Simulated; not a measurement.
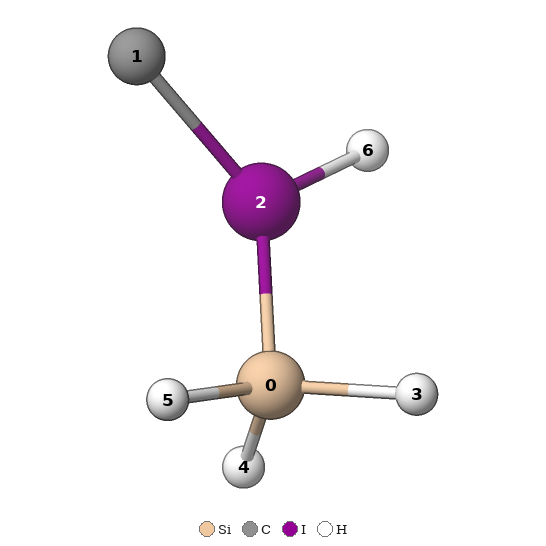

Starting geometry of the run. Atoms are numbered from 0, in the order of the input.

The calculation was set up as follows.

```yaml
crystal:
  periodic: [false, false, false]
  atoms:
    - {symbol: Si, position_ang: [-0.720839, 0.525232, -0.180378]}
    - {symbol: C, position_ang: [1.775863, -0.898115, 1.719082]}
    - {symbol: I, position_ang: [0.781615, -0.613716, 0.057203]}
    - {symbol: H, position_ang: [-1.746832, -0.425311, -0.676524]}
    - {symbol: H, position_ang: [-0.241577, 1.437708, -1.248271]}
    - {symbol: H, position_ang: [-1.022136, 1.165608, 1.111547]}
    - {symbol: H, position_ang: [1.392188, -1.512855, -1.249988]}
basis:
  gaussian: {orbitals: def2-SVP}
total_charge: 1
hamiltonian: {xc: pbe, dispersion: d4}
relax: {f_tol: 0.03, max_steps: 250}
```

Command:

```sh
dft run in.yaml --threads 2 --pin off --events-out ev --progress --plain --max-ram 4352MiB
```

Result (its end):

```
mean field -17055.11176265 eV, -626.7637969073 hartree, gradient 1.1e-5 eV, S^2 0.000000; 3 other end points of the search recorded, 0 dependent functions left out
the calculation of the forces begins
reference -17055.11179497 eV, -626.7637980952 hartree; 24, 24 occupied and 54, 54 virtual orbitals, 902 factors
Total energy: -17055.24249591 eV, -626.7686012662 hartree
Atom 0 at    -1.033198     0.728053    -0.341242 Å, force    -0.000864    -0.004180    -0.014633 eV/Å
Atom 1 at     2.289771    -1.236729     1.966669 Å, force     0.000451    -0.000168     0.000938 eV/Å
Atom 2 at     1.180140    -0.842694     0.356745 Å, force     0.002168    -0.003836    -0.006657 eV/Å
Atom 3 at    -1.956646    -0.353065    -0.799650 Å, force     0.004764    -0.000030     0.008612 eV/Å
Atom 4 at    -0.398652     1.578234    -1.392999 Å, force     0.003475    -0.000989     0.008982 eV/Å
Atom 5 at    -1.254904     1.321533     1.008690 Å, force    -0.010050     0.009538     0.003672 eV/Å
Atom 6 at     1.391772    -1.516782    -1.265541 Å, force     0.000055    -0.000335    -0.000915 eV/Å
Dipole moment:    -0.725509     0.435234    -0.484783 e Å
```

The calculation behind this (7 atoms in its input) needed 11 s on 2 threads of Arm Neoverse V2. The host was shared, and the program was a development build.
